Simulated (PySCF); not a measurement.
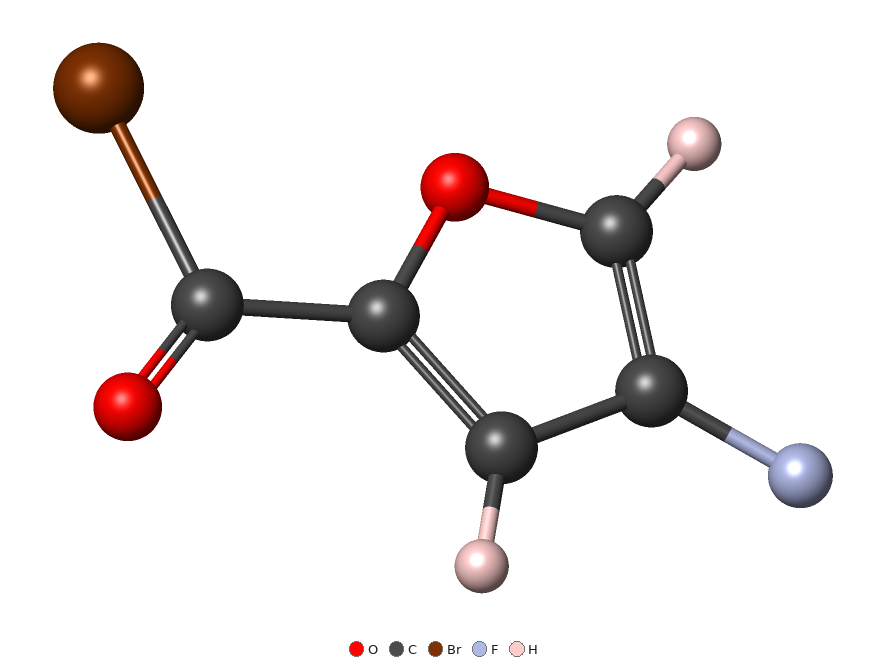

The geometry was computed by an optimisation with GFN2-xTB. No frequency run is at hand to confirm it as a minimum. Properties computed with CAM-B3LYP/def2-SVPD, gas phase (PySCF 2.14.0). Excitations: vertical, linear response.

### Estimate the dipole moment.

3.06 D.

### What is the LUMO energy (Kohn–Sham orbital)?

−1.55 eV.

### Give the brightest of the 8 lowest singlets at this level.

4.84 eV.

### Give the HOMO energy (Kohn–Sham orbital) at this level.

−9.08 eV.

The geometry is semi-empirical. Around Br such bond lengths and angles can be off by a tenth of an ångström or more and by several degrees, and values that hang on the shape move with them.

Cost: the TDDFT CAM-B3LYP/def2-SVPD run behind this (11 atoms in its input) needed 67 s on one thread (processor not recorded).
